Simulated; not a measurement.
Single-point calculation of Ca

System: Ca (4 atoms in the cell).
Method: DFT, PBE, norm-conserving pseudopotentials, the program's default files, scalar-relativistic, no spin polarisation.

It belongs to a series of runs on one base structure; here: volume scaled by 1, norm-conserving files. Figures and captions count atoms from 1; the log counts them from 0 in places.

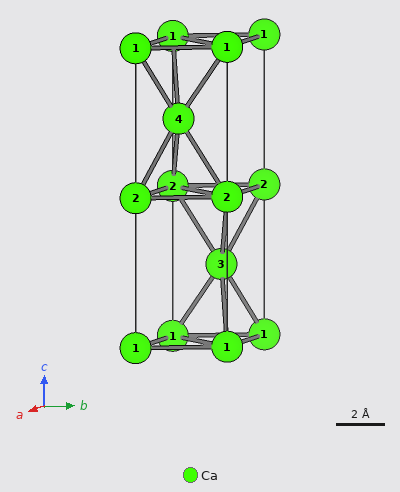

*The structure as given in the input (ball-and-stick view of the cell of the calculation, seen slightly off an axis; atoms are numbered from 1 in the order of the input).*

Summary:

```json
{"quantity": "outcome", "value": "converged"}
{"quantity": "space group (tolerance 0.01 Å)", "value": "P6₃/mmc (194)"}
{"quantity": "electrons treated", "value": "40"}
{"quantity": "free energy", "value": "−4213.7464 eV"}
{"quantity": "Fermi energy", "value": "5.018 eV"}
{"quantity": "pressure", "value": "−0.01 GPa"}
{"quantity": "largest force (length of the vector)", "value": "under 0.001 eV/Å"}
{"quantity": "hardware", "value": "1 thread of Arm Neoverse V2, 24 GiB of memory available, shared host"}
{"quantity": "wall time", "value": "17 s"}
{"quantity": "peak memory", "value": "0.59 GiB"}
```

Input:
```yaml
crystal:
  lattice:
    - [3.902515791, 0.0, 0.0]
    - [-1.9512578955, 3.3796778136, 0.0]
    - [0.0, 0.0, 12.8383976913]
  atoms:
    - { symbol: Ca, position: [0.0, 0.0, 0.0] }
    - { symbol: Ca, position: [0.0, 0.0, 0.5] }
    - { symbol: Ca, position: [0.3333333333, 0.6666666667, 0.25] }
    - { symbol: Ca, position: [0.6666666667, 0.3333333333, 0.75] }
kpoints:
  mp_grid: { grid: [7, 7, 4] }
scf:
  occupations: { method: fermi_dirac, width: 0.1 }
hamiltonian:
  xc: pbe
  pseudopotentials: { kind: nc }
output:
  forces: true
  stress: true
  eigenvalues: true
```

Launch command:
```bash
dft run input.yaml --threads 1 --pin off --max-ram 3072MiB --backend cpu --events-out ev --progress --plain --runs-dir out
```

The program's output:
```
Engine: dft, aarch64-unknown-linux-gnu
Pseudopotentials: kind: nc
Pseudopotential: Ca, nc, valence charge 10, recommended cutoff 925.187132 eV (normal), Ca.nc.paw (PseudoDojo's, or run here from an input of PseudoDojo's: the run reads no file of this project's for it)
Functional definition: PBE
  parameter kappa = 0.804
  parameter beta = 0.06672455060314922
  exchange = pbe_x(kappa = kappa, mu = beta*pi^2/3)
  correlation = pbe_c(beta = beta)
Crystal: 4 atoms, lattice volume = 169.329 Å³
Basis set: ecut = 925.187132 eV, 10803 PW (Γ), exchange–correlation on 80×80×256 points (8 copies of the dense FFT grid, shifted against one another)
Bands: 24, of which v1, the nominal top of the filled ones, is band 20 counted from 1 (19 counted from 0)
Symmetry: 24 space group operations
Space group: P63/mmc (ITA 194), of the structure as read, at distance tolerance 5.5e-5 Å
k-points: 24 of 196
Non-local potential: Ca, projectors of the file, l = 0: 2, l = 1: 2, l = 2: 2
Initial density: superposition of atomic densities (chi_scale 0.1, normalization cell)
Initial wavefunctions: pseudopotential atomic-orbital guess
Functional: x = pbe(κ = 0.804, μ = 0.2195149727645171), c = pbe(β = 0.06672455060314922)
SCF iter   1: F=—  HF=-4213.714949 eV  |F-HF|=—  |Δ(HF+E_count)|=         —  Δρ=7.05e-3  dr2=6.89e-2  ethr=3.10e-3  ⟨swp⟩=14.2  Hψ=8927  notcnv=0
automatic band count: the SCF goes on with 28 bands, as 24 were too few: the levels above may hold too much charge
preconditioner: auto → Kerker (q_TF=auto, 2.145 Å⁻¹)  [metal: Δε(μ)=0.053 eV  Ē_g=2.501 eV  σ=0.100 eV  W_gap=0.13  n_scr=38 (ndim 8)  ℏωp=8.1 eV  f_vac=0.000  D(μ)=5.22/eV (n_scr^D=38)]
SCF iter   2: F=—  HF=-4213.735238 eV  |F-HF|=—  |Δ(HF+E_count)|=   2.03e-2  Δρ=4.48e-3  dr2=3.07e-2  ethr=1.72e-4  ⟨swp⟩=2.7  Hψ=1000  notcnv=0
SCF iter   3: F=—  HF=-4213.746500 eV  |F-HF|=—  |Δ(HF+E_count)|=   1.13e-2  Δρ=8.29e-4  dr2=1.82e-3  ethr=7.67e-5  ⟨swp⟩=3.2  Hψ=1312  notcnv=0
SCF iter   4: F=—  HF=-4213.746238 eV  |F-HF|=—  |Δ(HF+E_count)|=   2.61e-4  Δρ=2.58e-4  dr2=1.93e-4  ethr=4.56e-6  ⟨swp⟩=2.9  Hψ=1204  notcnv=0
SCF iter   5: F=—  HF=-4213.746213 eV  |F-HF|=—  |Δ(HF+E_count)|=   2.48e-5  Δρ=4.72e-5  dr2=3.91e-6  ethr=4.84e-7  ⟨swp⟩=1.2  Hψ=698  notcnv=0
SCF iter   6: F=—  HF=-4213.746402 eV  |F-HF|=—  |Δ(HF+E_count)|=   1.88e-4  Δρ=1.33e-5  dr2=3.00e-7  ethr=9.77e-9  ⟨swp⟩=3.3  Hψ=1395  notcnv=0
SCF iter   7: F=-4213.746402 eV  HF=-4213.746402 eV  |F-HF|=2.79e-9  |Δ(HF+E_count)|=   5.49e-9  Δρ=2.52e-6  dr2=1.64e-8  ethr=2.50e-10  ⟨swp⟩=15.0  Hψ=4563  notcnv=0
SCF 1 converged in 7 iterations: F = -4213.746402 eV  dr2 = 1.64e-8
```

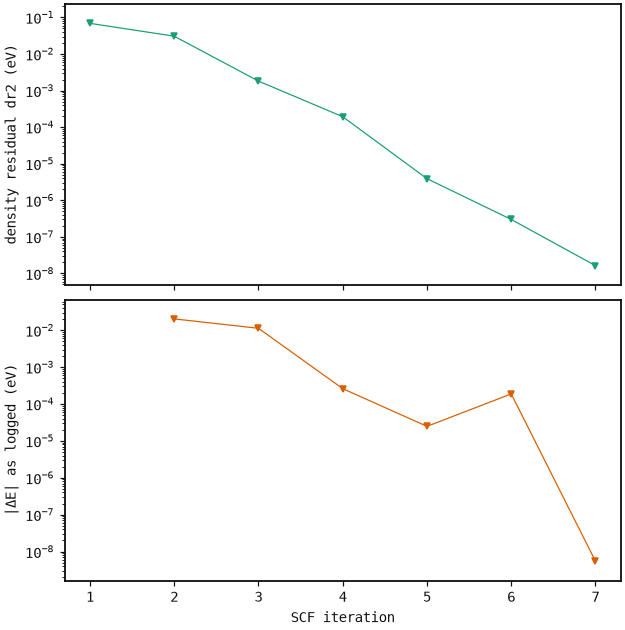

*Convergence of the self-consistent field: density residual dr2 and size of the energy change against the SCF iteration.*

The residual falls at every step.

```
SCF converged after 7 iterations
Free energy (F): -4213.746402 eV
Harris-Foulkes:  -4213.746402 eV  (|F-HF|=2.79e-9)
Internal energy: -4213.575736 eV  (E = F + TS)
E sigma→0 (E₀):  -4213.661069 eV
Entropy (-TS):   -0.170666 eV (-42.666 meV/atom)
Fermi energy:    5.017513 eV
--- Per-component energies (eV) ---
  E_band       = -699.322195
  E_kinetic    = 1434.878335
  E_local      = -3911.317668  (includes V_loc(G=0)·N_el)
  E_nonlocal   = 360.146396
  E_hartree    = 1082.868651
  E_xc         = -793.512462
  E_vxc        = -748.761800  (∫ρ·V_xc dr)
  E_ewald      = -2386.638988
  E_smearing   = -0.170666  (= −TS)
  E_closure    = -0.000000  (closes the sum)
  Σ components = -4213.746402   (vs F -4213.746402, Δ=0.00e0)
--- Forces (eV/Å), atoms counted from 1 ---
  atom   1  Ca     0.00000000    -0.00000000    -0.00000000
  atom   2  Ca     0.00000000    -0.00000000     0.00000000
  atom   3  Ca     0.00000000    -0.00000000    -0.00000000
  atom   4  Ca     0.00000000     0.00000000     0.00000000
  max |Σ_I F_I| component: 2.37e-29 eV/Å
--- Stress (GPa, compression-positive) ---
       -0.011410       0.000000       0.000000
       -0.000000      -0.011410       0.000000
        0.000000       0.000000      -0.004072
  P = ⅓ Tr σ = -0.0090 GPa (-0.090 kbar)
--- Band table (eV; the first three rows and the last of 24) ---
  k-point 0: bands = ["-37.0494", "-37.0456", "-37.0383", "-37.0346", "-18.0893", "-18.0257", "-18.0207", "-17.9804", "-17.9804", "-17.9744", "-17.9744", "-17.9666", "-17.9666", "-17.9607", "-17.9607", "-17.9559", "0.9739", "1.9769", "1.9810", "3.9819", "4.7950", "6.3881", "6.3998", "7.2365", "7.2365", "7.2836", "7.2836", "7.2862"]
  k-point 1: bands = ["-37.0489", "-37.0464", "-37.0376", "-37.0350", "-18.0843", "-18.0487", "-17.9975", "-17.9797", "-17.9797", "-17.9757", "-17.9757", "-17.9653", "-17.9653", "-17.9613", "-17.9613", "-17.9610", "1.0398", "1.5526", "2.4941", "3.6398", "5.0956", "5.9978", "6.7432", "7.2186", "7.2559", "7.2559", "7.2986", "7.2986"]
  k-point 2: bands = ["-37.0478", "-37.0478", "-37.0361", "-37.0361", "-18.0701", "-18.0701", "-17.9780", "-17.9780", "-17.9780", "-17.9780", "-17.9757", "-17.9757", "-17.9630", "-17.9630", "-17.9630", "-17.9630", "1.2353", "1.2353", "3.0671", "3.0671", "5.5598", "5.5598", "7.0279", "7.0279", "7.2979", "7.2979", "7.2979", "7.2979"]
  k-point 23: bands = ["-37.0358", "-37.0358", "-37.0283", "-37.0283", "-18.0706", "-18.0706", "-18.0619", "-18.0619", "-18.0395", "-18.0395", "-18.0244", "-18.0244", "-17.9999", "-17.9999", "-17.9854", "-17.9854", "4.2519", "4.2519", "5.1190", "5.1190", "5.2663", "5.2663", "5.4003", "5.4003", "6.0851", "6.0851", "6.2871", "6.2871"]
```
